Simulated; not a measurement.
## Single-point calculation of MoSi₂

System: MoSi₂ (I4₁/amd, 6 atoms in the cell).
Method: DFT, PBE, plane waves, PAW, no spin polarisation.

The structure was made by swapping elements on the sites of another compound; it need not be a known phase. Figures and captions count atoms from 1; the log counts them from 0 in places.

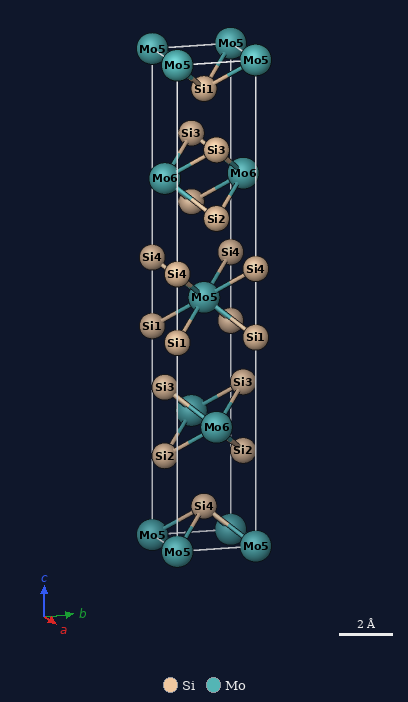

The structure as given in the input (ball-and-stick view of the cell 2 times as large as that of the calculation, set on its symmetry axes, seen slightly off an axis; atoms are numbered from 1 in the order of the input).

Input:
```yaml
crystal:
  lattice:
    - [-1.5639128878, 1.5639128878, 9.4600929595]
    - [1.5639128878, -1.5639128878, 9.4600929595]
    - [1.5639128878, 1.5639128878, -9.4600929595]
  atoms:
    - { symbol: Si, position: [0.4294590614, 0.4294590614, 0.0] }
    - { symbol: Si, position: [0.1794590614, 0.6794590614, 0.5] }
    - { symbol: Si, position: [0.3205409386, 0.8205409386, 0.5] }
    - { symbol: Si, position: [0.5705409386, 0.5705409386, 0.0] }
    - { symbol: Mo, position: [0.0, 0.0, 0.0] }
    - { symbol: Mo, position: [0.75, 0.25, 0.5] }
basis:
  ecutwfc: 420
  ecutrho_ratio: 6
kpoints:
  mp_grid: { grid: [16, 16, 16] }
hamiltonian:
  xc: pbe
scf:
  occupations: { method: gaussian, width: 0.1 }
  mixing: { algorithm: msr1, beta: 0.05, ndim: 2 }
output:
  forces: true
  eigenvalues: true
  stress: true
```

Machine: 1 thread of Intel Xeon (Granite Rapids), 192 GiB of memory available, shared host.

Command:
```bash
dft run input.yaml --threads 1 --pin off --max-ram 2560MiB --backend cpu --events-out ev --progress --plain --runs-dir out
```

The program's output:
```
basis.fft_grid_basis auto: the FFT boxes are laid along the combinations [[1, 0, 1], [0, 1, 1], [0, 0, 1]] of the cell's own vectors, 3.128, 3.128 and 9.715 Å long. The dense box has 27×27×80 points. Along the cell's own vectors, as sized, it would have 80×80×80, 8.78 times as many. Of the 16 symmetry operations that the crystal satisfies within crystal.symmetry.tolerance (time reversal apart; of a slab, those that keep its plane) the dense box along the cell's own vectors carries 16, and the one as laid loses 14 of those. basis.fft_grid_basis: typed keeps the cell's own vectors: state it where this run's energies or levels are differenced outside the engine with another run's, or held beside a run that keeps those vectors.
Engine: dft, x86_64-unknown-linux-gnu
Pseudopotentials: kind: paw
Pseudopotential: Si, paw, valence charge 4, recommended cutoff 420 eV (normal), Si.paw
Pseudopotential: Mo, paw, valence charge 14, recommended cutoff 420 eV (normal), Mo.paw
Functional definition: PBE
  parameter kappa = 0.804
  parameter beta = 0.06672455060314922
  exchange = pbe_x(kappa = kappa, mu = beta*pi^2/3)
  correlation = pbe_c(beta = beta)
Crystal: 6 atoms, lattice volume = 92.551 Å³
Basis set: ecut = 420 eV, 1843 PW (Γ), FFT grids on a1+a3, a2+a3, a3, exchange–correlation on 54×54×160 points (8 copies of the dense FFT grid, shifted against one another)
Bands: 28, of which v1, the nominal top of the filled ones, is band 22 counted from 1 (21 counted from 0)
Symmetry: 16 space group operations
Space group: I41/amd (ITA 141), of the structure as read, at distance tolerance 4.5e-5 Å
k-points: 349 of 4096
Non-local potential: Si, projectors of the file, l = 0: 2, l = 1: 2, l = 2: 2
Non-local potential: Mo, projectors of the file, l = 0: 3, l = 1: 2, l = 2: 2, l = 3: 1
PAW form: soft (Blöchl's): semilocal exchange-correlation on the pseudo side does not see the compensation charge
PAW one-centre angular grid: Si, 110 points (default); XC on 64 Gauss nodes
PAW one-centre angular grid: Mo, 590 points (default); XC on 64 Gauss nodes
Initial density: superposition of atomic densities (neutral atoms: chi_scale 0, normalization atom), corrected by the library's trained network
Initial wavefunctions: pseudopotential atomic-orbital guess
Functional: x = pbe(κ = 0.804, μ = 0.2195149727645171), c = pbe(β = 0.06672455060314922)
SCF iter   1: F=—  HF=-12454.496580 eV  |F-HF|=—  |Δ(HF+E_count)|=         —  Δρ=8.00e-3  dr2=7.86e-2  ethr=1.77e-3  ⟨swp⟩=6.6  Hψ=45515  notcnv=0
preconditioner: auto → Kerker (q_TF=auto, 2.410 Å⁻¹)  [metal: Δε(μ)=0.004 eV  Ē_g=6.073 eV  σ=0.100 eV  W_gap=0.02  n_scr=22 (ndim 2)  ℏωp=20.4 eV  f_vac=0.000  D(μ)=5.93/eV (n_scr^D=62)]
SCF iter   2: F=—  HF=-12454.494894 eV  |F-HF|=—  |Δ(HF+E_count)|=   1.69e-3  Δρ=7.50e-3  dr2=6.80e-2  ethr=1.79e-4  ⟨swp⟩=1.0  Hψ=12564  notcnv=0
SCF iter   3: F=—  HF=-12454.483296 eV  |F-HF|=—  |Δ(HF+E_count)|=   1.16e-2  Δρ=2.16e-3  dr2=6.53e-3  ethr=1.55e-4  ⟨swp⟩=2.1  Hψ=13001  notcnv=0
SCF iter   4: F=—  HF=-12454.482786 eV  |F-HF|=—  |Δ(HF+E_count)|=   5.10e-4  Δρ=1.12e-3  dr2=1.15e-3  ethr=1.48e-5  ⟨swp⟩=2.1  Hψ=12370  notcnv=0
SCF iter   5: F=—  HF=-12454.482692 eV  |F-HF|=—  |Δ(HF+E_count)|=   9.42e-5  Δρ=5.55e-4  dr2=4.00e-4  ethr=2.62e-6  ⟨swp⟩=2.3  Hψ=13796  notcnv=0
SCF iter   6: F=—  HF=-12454.482680 eV  |F-HF|=—  |Δ(HF+E_count)|=   1.12e-5  Δρ=3.37e-4  dr2=1.66e-4  ethr=9.08e-7  ⟨swp⟩=2.1  Hψ=13107  notcnv=0
SCF iter   7: F=—  HF=-12454.482660 eV  |F-HF|=—  |Δ(HF+E_count)|=   2.01e-5  Δρ=1.63e-4  dr2=4.62e-5  ethr=3.77e-7  ⟨swp⟩=2.1  Hψ=13790  notcnv=0
SCF iter   8: F=—  HF=-12454.482656 eV  |F-HF|=—  |Δ(HF+E_count)|=   4.43e-6  Δρ=5.41e-5  dr2=3.34e-6  ethr=1.05e-7  ⟨swp⟩=2.3  Hψ=12553  notcnv=0
SCF iter   9: F=—  HF=-12454.482656 eV  |F-HF|=—  |Δ(HF+E_count)|=   1.53e-7  Δρ=3.48e-5  dr2=2.15e-6  ethr=7.59e-9  ⟨swp⟩=2.1  Hψ=14080  notcnv=0
SCF iter  10: F=—  HF=-12454.482656 eV  |F-HF|=—  |Δ(HF+E_count)|=   5.22e-8  Δρ=2.68e-5  dr2=1.22e-6  ethr=4.89e-9  ⟨swp⟩=2.3  Hψ=14666  notcnv=0
SCF iter  11: F=-12454.482656 eV  HF=-12454.482656 eV  |F-HF|=9.84e-9  |Δ(HF+E_count)|=   1.85e-7  Δρ=7.01e-6  dr2=5.31e-8  ethr=2.27e-10  ⟨swp⟩=6.3  Hψ=43447  notcnv=0
SCF 1 converged in 11 iterations: F = -12454.482656 eV  dr2 = 5.31e-8
  greatest PAW one-centre occupation: 0.998 electrons in one spin orbital (limit 2), on the Mo atom at site 5 (counted from 0), in its partial waves of l = 0
```

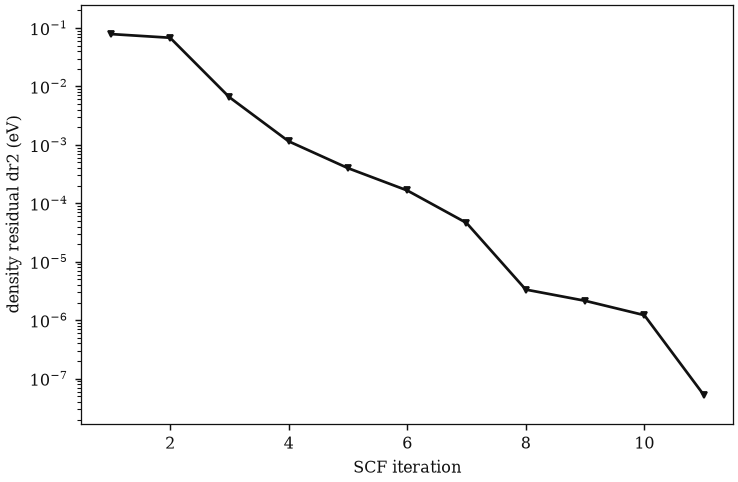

Convergence of the self-consistent field: density residual dr2 against the SCF iteration. The residual falls at every step.

```
SCF converged after 11 iterations
Free energy (F): -12454.482656 eV
Harris-Foulkes:  -12454.482656 eV  (|F-HF|=9.84e-9)
Internal energy: -12454.451591 eV  (E = F + TS)
E sigma→0 (E₀):  -12454.467123 eV
Entropy (-TS):   -0.031065 eV (-5.177 meV/atom)
Fermi energy:    13.125027 eV
--- Per-component energies (eV) ---
  E_band       = -192.544278
  E_kinetic    = 1052.734826
  E_local      = -2800.280402  (includes V_loc(G=0)·N_el)
  E_nonlocal   = 388.761344
  E_hartree    = 1057.126236
  E_xc         = -591.598790
  E_vxc        = -650.273307  (∫ρ·V_xc dr)
  E_paw        = -8453.243384  (= ΣΔE_a)
  E_vpaw       = -297.734482  (= ΣTr[D̂ρ^β])
  E_aug_tail   = -0.000001  (compensation charges beyond the density's cutoff)
  E_ewald      = -3107.951420
  E_smearing   = -0.031065  (= −TS)
  E_closure    = 0.000000  (closes the sum)
  Σ components = -12454.482656   (vs F -12454.482656, Δ=0.00e0)
--- Forces (eV/Å), atoms counted from 1 ---
  atom   1  Si     0.00000000     0.00000000     0.00049209
  atom   2  Si     0.00000000     0.00000000     0.00049209
  atom   3  Si    -0.00000000     0.00000000    -0.00049209
  atom   4  Si     0.00000000     0.00000000    -0.00049209
  atom   5  Mo     0.00000000    -0.00000000     0.00000000
  atom   6  Mo     0.00000000    -0.00000000     0.00000000
  max |Σ_I F_I| component: 2.17e-18 eV/Å
--- Stress (GPa, compression-positive) ---
        0.008045      -0.000000       0.000000
       -0.000000       0.008045       0.000000
        0.000000       0.000000       0.010281
  P = ⅓ Tr σ = 0.0088 GPa (0.088 kbar)
--- Band table (eV; the first three rows and the last of 349) ---
  k-point 0: bands = ["-47.2545", "-47.2545", "-21.4306", "-21.4277", "-21.2738", "-21.2738", "-21.2737", "-21.2737", "1.1308", "2.7630", "2.8835", "6.9292", "7.5622", "10.1783", "10.1834", "11.1712", "12.3294", "12.3294", "12.3705", "12.3705", "14.2081", "14.2247", "14.4029", "14.6594", "15.5320", "15.5320", "15.8031", "15.8031"]
  k-point 1: bands = ["-47.2527", "-47.2526", "-21.4276", "-21.4247", "-21.2857", "-21.2857", "-21.2841", "-21.2841", "1.2556", "2.8429", "3.0219", "7.0551", "7.5396", "10.1859", "10.1965", "11.2440", "12.0524", "12.0892", "12.2777", "12.4891", "13.6121", "13.6433", "14.3355", "14.6834", "15.3362", "15.5617", "15.9111", "16.0995"]
  k-point 2: bands = ["-47.2474", "-47.2474", "-21.4190", "-21.4165", "-21.3190", "-21.3189", "-21.3135", "-21.3135", "1.6195", "3.0826", "3.4166", "7.4097", "7.5044", "10.2024", "10.2310", "11.2006", "11.4061", "11.5712", "12.1273", "12.5536", "12.5630", "12.8941", "14.1411", "14.4812", "14.8949", "15.3371", "16.4185", "16.5051"]
  k-point 348: bands = ["-47.2545", "-47.2545", "-21.4291", "-21.4291", "-21.2738", "-21.2738", "-21.2737", "-21.2737", "1.5650", "1.5650", "4.7729", "4.7729", "9.8099", "9.8099", "10.1841", "10.1841", "12.1152", "12.1152", "12.6762", "12.6762", "14.2164", "14.2164", "14.5140", "14.5140", "14.8490", "14.8490", "16.8001", "16.8001"]
```

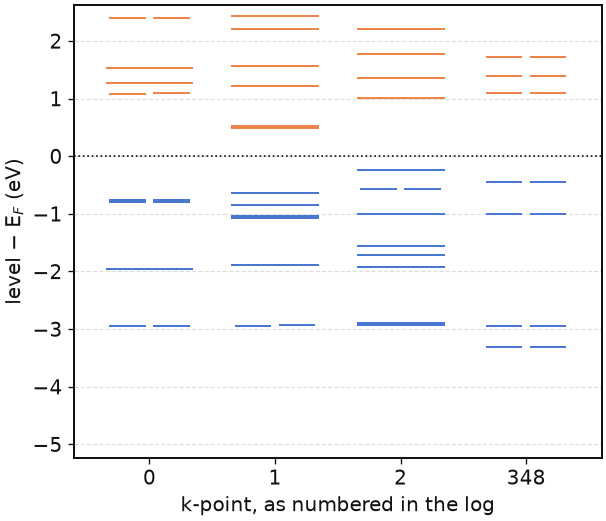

Kohn–Sham levels near the Fermi level (dotted) at the few k-points that the log prints; levels within 0.02 eV of each other stand side by side. The system is metallic on the full mesh.

Summary:

| quantity | value |
| --- | --- |
| outcome | converged |
| space group (tolerance 0.01 Å) | I4₁/amd (141) |
| electrons treated | 44 |
| free energy | −12454.4827 eV |
| Fermi energy | 13.125 eV |
| gap on the k-point mesh | none (metallic) |
| pressure | 0.01 GPa |
| largest force (length of the vector) | under 0.001 eV/Å |
| wall time | 30 s |
| peak memory | 0.91 GiB |

Remarks:

Settings chosen away from the usual ones: scf.mixing.algorithm set to msr1; scf.mixing.beta set to 0.05; scf.mixing.ndim set to 2; basis.ecutrho_ratio set to 6.
